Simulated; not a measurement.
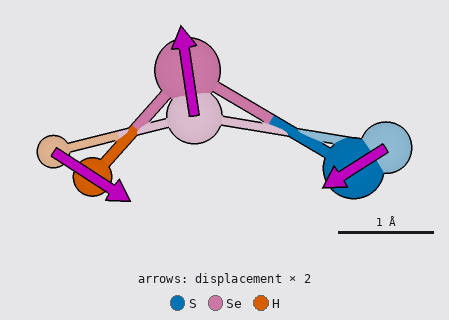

A relaxation of HSeS (charge +1). The starting structure is drawn faded, the final one solid; purple arrows show the displacements, magnified 2 times. The two geometries are superimposed by the best rigid fit.

A ball-and-stick model, seen face on.

The run was meant to prepare an end point of a later path (hydrogen shift) calculation, from a guessed geometry; whether the relaxed structure still is that end point isn't judged here.

Computed with RKS B3LYP-D4/def2-SVP. Set-up: no spin polarisation; force threshold 0.02 eV/Å; at most 50 steps.

Question: Describe the change and its energy.

Answer: The largest moves after the best rigid fit, 0.49 Å, are those of Se and H atoms. Largest moves by element: H 0.49 Å, Se 0.49 Å, S 0.40 Å. Near-neighbour distances that change, for instance: H–Se 1.530 → 1.506 Å, S–Se 2.045 → 2.035 Å. Bond angles that change, for instance: S–Se–H 156.4° → 100.9°. The energy falls by 2.127 eV in 6 geometry steps. The largest force component goes from 4.1 to 0.0022 eV/Å. Cost: 3.5 s on 1 thread of AMD EPYC 9R45 96-Core Processor (Zen 5), with other jobs on the host, peak memory 0.12 GiB.
